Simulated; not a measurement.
**LaRu₂: single-point calculation**

System: LaRu₂ (Fd-3m, 6 atoms in the cell).
Method: DFT PBE, scalar-relativistic, plane waves, PAW, no spin polarisation.

The structure was built on a prototype by a generator; it need not be a known phase. Figures and captions count atoms from 1; the log counts them from 0 in places.

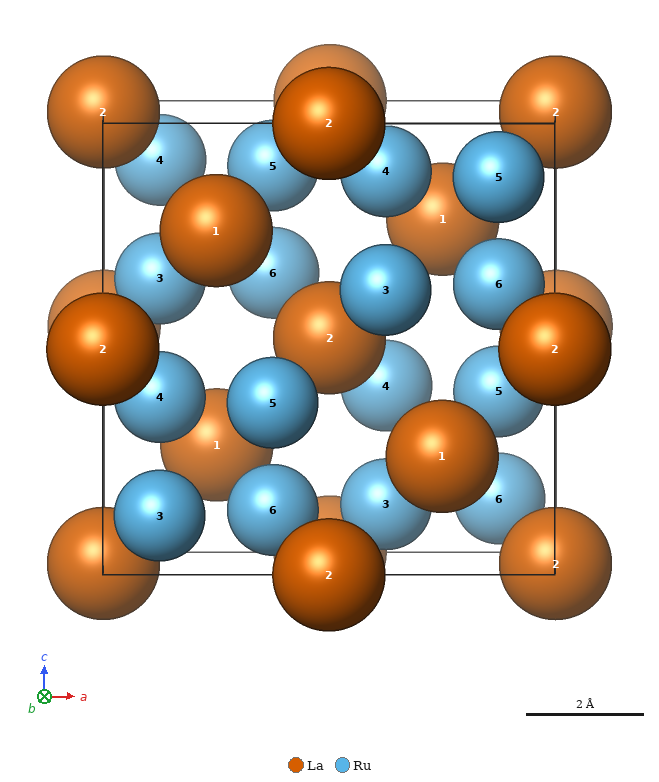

*The structure (spheres-only view of the cell 4 times as large as that of the calculation, set on its symmetry axes, seen at an oblique angle; atoms are numbered from 1 in the order of the input). An atom can appear more than once, as a periodic image.*

### Input file
```yaml
crystal:
  lattice:
    - [0.0, 3.86780625, 3.86780625]
    - [3.86780625, 0.0, 3.86780625]
    - [3.86780625, 3.86780625, 0.0]
  atoms:
    - { symbol: La, position: [0.75, 0.75, 0.75] }
    - { symbol: La, position: [0.5, 0.5, 0.5] }
    - { symbol: Ru, position: [0.125, 0.125, 0.125] }
    - { symbol: Ru, position: [0.625, 0.125, 0.125] }
    - { symbol: Ru, position: [0.125, 0.625, 0.125] }
    - { symbol: Ru, position: [0.125, 0.125, 0.625] }
basis:
  ecutwfc: 420
kpoints:
  mp_grid: { grid: [4, 4, 4] }
hamiltonian:
  xc: pbe
scf:
  occupations: { method: gaussian, width: 0.1 }
output:
  forces: true
  stress: true
  eigenvalues: true
```

Hardware: 8 threads of Intel Xeon @ 2.50GHz (Skylake/Cascade Lake), 32 GiB of memory available, shared host.

Launch command:
```bash
dft run input.yaml --threads 8 --pin off --max-ram 14336MiB --backend cpu --events-out ev --progress --plain --runs-dir out
```

### Output
```
Engine: dft, x86_64-unknown-linux-gnu
Pseudopotentials: kind: paw
Pseudopotential: La, paw, valence charge 11, recommended cutoff 420 eV (normal), La.paw
Pseudopotential: Ru, paw, valence charge 16, recommended cutoff 420 eV (normal), Ru.paw
Functional definition: PBE
  parameter kappa = 0.804
  parameter beta = 0.06672455060314922
  exchange = pbe_x(kappa = kappa, mu = beta*pi^2/3)
  correlation = pbe_c(beta = beta)
Crystal: 6 atoms, lattice volume = 115.724 Å³
Basis set: ecut = 420 eV, 2229 PW (Γ), exchange–correlation on 80×80×80 points (8 copies of the dense FFT grid, shifted against one another)
Bands: 52, of which v1, the nominal top of the filled ones, is band 43 counted from 1 (42 counted from 0)
Symmetry: 48 space group operations
Space group: Fd-3m (ITA 227), of the structure as read, at distance tolerance 4.9e-5 Å
k-points: 8 of 64
Non-local potential: La, projectors of the file, l = 0: 3, l = 1: 2, l = 2: 2, l = 3: 3
Non-local potential: Ru, projectors of the file, l = 0: 3, l = 1: 2, l = 2: 2, l = 3: 1
PAW form: soft (Blöchl's): semilocal exchange-correlation on the pseudo side does not see the compensation charge
PAW one-centre angular grid: La, 590 points (default); XC on 64 Gauss nodes
PAW one-centre angular grid: Ru, 590 points (default); XC on 64 Gauss nodes
Initial density: superposition of atomic densities (neutral atoms: chi_scale 0, normalization atom), corrected by the library's trained network
Initial wavefunctions: pseudopotential atomic-orbital guess
Functional: x = pbe(κ = 0.804, μ = 0.2195149727645171), c = pbe(β = 0.06672455060314922)
SCF iter   1: F=—  HF=-36015.396907 eV  |F-HF|=—  |Δ(HF+E_count)|=         —  Δρ=1.17e-2  dr2=1.23e-1  ethr=1.77e-3  ⟨swp⟩=6.8  Hψ=1481  notcnv=0
preconditioner: auto → Kerker (q_TF=auto, 2.597 Å⁻¹)  [metal: Δε(μ)=0.023 eV  Ē_g=6.893 eV  σ=0.100 eV  W_gap=0.13  n_scr=26 (ndim 8)  ℏωp=24.4 eV  f_vac=0.000  D(μ)=10.01/eV (n_scr^D=112)]
SCF iter   2: F=—  HF=-36015.382120 eV  |F-HF|=—  |Δ(HF+E_count)|=   1.48e-2  Δρ=3.64e-3  dr2=9.57e-3  ethr=1.43e-4  ⟨swp⟩=2.1  Hψ=797  notcnv=0
SCF iter   3: F=—  HF=-36015.380818 eV  |F-HF|=—  |Δ(HF+E_count)|=   1.30e-3  Δρ=1.26e-3  dr2=1.28e-3  ethr=1.11e-5  ⟨swp⟩=2.1  Hψ=504  notcnv=0
SCF iter   4: F=—  HF=-36015.380701 eV  |F-HF|=—  |Δ(HF+E_count)|=   1.17e-4  Δρ=2.47e-4  dr2=7.90e-5  ethr=1.48e-6  ⟨swp⟩=2.0  Hψ=570  notcnv=0
SCF iter   5: F=—  HF=-36015.380680 eV  |F-HF|=—  |Δ(HF+E_count)|=   2.14e-5  Δρ=4.40e-5  dr2=3.34e-6  ethr=9.19e-8  ⟨swp⟩=2.1  Hψ=729  notcnv=0
SCF iter   6: F=—  HF=-36015.380679 eV  |F-HF|=—  |Δ(HF+E_count)|=   3.90e-7  Δρ=9.91e-6  dr2=1.98e-7  ethr=3.89e-9  ⟨swp⟩=2.5  Hψ=661  notcnv=0
SCF iter   7: F=-36015.380679 eV  HF=-36015.380679 eV  |F-HF|=1.61e-8  |Δ(HF+E_count)|=   8.21e-9  Δρ=3.79e-6  dr2=2.46e-8  ethr=1.16e-10  ⟨swp⟩=11.5  Hψ=1856  notcnv=0
SCF 1 converged in 7 iterations: F = -36015.380679 eV  dr2 = 2.46e-8
  greatest PAW one-centre occupation: 0.999 electrons in one spin orbital (limit 2), on the Ru atom at site 3 (counted from 0), in its partial waves of l = 0
SCF converged after 7 iterations
Free energy (F): -36015.380679 eV
Harris-Foulkes:  -36015.380679 eV  (|F-HF|=1.61e-8)
Internal energy: -36015.319346 eV  (E = F + TS)
E sigma→0 (E₀):  -36015.350012 eV
Entropy (-TS):   -0.061334 eV (-10.222 meV/atom)
Fermi energy:    17.694268 eV
--- Per-component energies (eV) ---
  E_band       = -457.158855
  E_kinetic    = 2449.364968
  E_local      = -7555.494631  (includes V_loc(G=0)·N_el)
  E_nonlocal   = 1570.890531
  E_hartree    = 2675.132708
  E_xc         = -1041.104929
  E_vxc        = -1252.178622  (∫ρ·V_xc dr)
  E_paw        = -24679.970783  (= ΣΔE_a)
  E_vpaw       = -1020.018027  (= ΣTr[D̂ρ^β])
  E_aug_tail   = -0.000699  (compensation charges beyond the density's cutoff)
  E_ewald      = -9434.136511
  E_smearing   = -0.061334  (= −TS)
  E_closure    = 0.000000  (closes the sum)
  Σ components = -36015.380679   (vs F -36015.380679, Δ=0.00e0)
--- Forces (eV/Å), atoms counted from 1 ---
  atom   1  La     0.00000000     0.00000000     0.00000000
  atom   2  La    -0.00000000     0.00000000    -0.00000000
  atom   3  Ru     0.00000000    -0.00000000    -0.00000000
  atom   4  Ru     0.00000000    -0.00000000     0.00000000
  atom   5  Ru     0.00000000    -0.00000000     0.00000000
  atom   6  Ru     0.00000000    -0.00000000     0.00000000
  max |Σ_I F_I| component: 1.45e-18 eV/Å
--- Stress (GPa, compression-positive) ---
       -1.385080      -0.000000       0.000000
       -0.000000      -1.385080       0.000000
        0.000000       0.000000      -1.385080
  P = ⅓ Tr σ = -1.3851 GPa (-13.851 kbar)
--- Band table (eV; the first three rows and the last of 8) ---
  k-point 0: bands = ["-54.4675", "-54.3735", "-54.3735", "-54.3735", "-25.0601", "-24.6050", "-24.6050", "-24.6050", "-24.4237", "-24.4237", "-24.2138", "-24.2138", "-24.2138", "-24.1675", "-24.1675", "-24.1675", "-14.1713", "-13.7129", "1.6143", "1.6143", "1.6143", "2.5595", "2.5595", "2.5595", "11.7973", "13.5301", "13.5920", "13.5920", "13.5920", "14.7445", "14.7445", "15.6029", "15.6029", "15.6029", "17.2442", "17.2442", "17.4024", "17.4024", "17.4024", "17.6722", "17.6722", "17.6722", "17.7111", "17.7111", "19.0490", "19.0490", "19.0490", "19.6043", "19.9521", "19.9521", "19.9521", "20.4302"]
  k-point 1: bands = ["-54.4577", "-54.3834", "-54.3735", "-54.3735", "-24.9968", "-24.5989", "-24.5792", "-24.5792", "-24.4057", "-24.4057", "-24.2895", "-24.2374", "-24.2374", "-24.1895", "-24.1895", "-24.1675", "-14.1208", "-13.7634", "1.5794", "1.5794", "1.6241", "2.5282", "2.6130", "2.6130", "12.3276", "13.8169", "13.8683", "13.8683", "14.1935", "14.9325", "14.9325", "15.1064", "15.3301", "15.3301", "16.8190", "16.8593", "16.8593", "17.0874", "17.0874", "17.5585", "17.6363", "17.6363", "17.7624", "18.0203", "18.0203", "18.7950", "18.9336", "18.9336", "19.9176", "19.9176", "19.9509", "20.4552"]
  k-point 2: bands = ["-54.4441", "-54.3972", "-54.3735", "-54.3735", "-24.9201", "-24.5821", "-24.5535", "-24.5535", "-24.3895", "-24.3418", "-24.3418", "-24.3219", "-24.3219", "-24.1965", "-24.1965", "-24.1675", "-14.0512", "-13.8327", "1.5488", "1.5488", "1.5569", "2.5996", "2.6615", "2.6615", "12.8673", "14.1522", "14.1522", "14.1742", "15.0729", "15.1055", "15.2281", "15.2281", "15.7566", "15.7566", "15.8005", "15.8005", "15.8626", "15.9192", "16.6029", "16.6029", "17.4553", "17.5618", "17.5618", "18.0453", "18.0453", "18.8683", "18.8683", "19.3811", "19.9502", "20.4146", "20.4146", "20.4699"]
  k-point 7: bands = ["-54.4207", "-54.4207", "-54.3735", "-54.3735", "-24.7644", "-24.7644", "-24.4880", "-24.4880", "-24.3879", "-24.3879", "-24.3381", "-24.3381", "-24.2444", "-24.2444", "-24.2239", "-24.2239", "-13.9418", "-13.9418", "1.3981", "1.3981", "2.0964", "2.0964", "2.8092", "2.8092", "13.9062", "13.9062", "14.6018", "14.6018", "14.8178", "14.8178", "14.9046", "14.9046", "15.6613", "15.6613", "15.8100", "15.8100", "16.2352", "16.2352", "16.3187", "16.3187", "17.2429", "17.2429", "17.3965", "17.3965", "18.2301", "18.2301", "19.5205", "19.5205", "20.2100", "20.2100", "20.2793", "20.2793"]
```

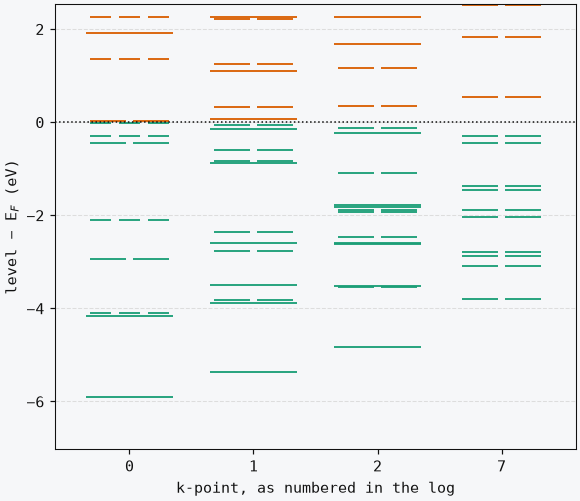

*Kohn–Sham levels near the Fermi level (dotted) at the few k-points that the log prints; levels within 0.02 eV of each other stand side by side.*

The system is metallic on the full mesh.

### Summary

```json
{"quantity": "outcome", "value": "converged"}
{"quantity": "space group (tolerance 0.01 Å)", "value": "Fd-3m (227)"}
{"quantity": "electrons treated", "value": "86"}
{"quantity": "free energy", "value": "−36015.3807 eV"}
{"quantity": "Fermi energy", "value": "17.694 eV"}
{"quantity": "gap on the k-point mesh", "value": "none (metallic)"}
{"quantity": "pressure", "value": "−1.39 GPa"}
{"quantity": "largest force (length of the vector)", "value": "under 0.001 eV/Å"}
{"quantity": "wall time", "value": "1.2 s (CPU time 6.2 s)"}
{"quantity": "peak memory", "value": "0.57 GiB"}
```
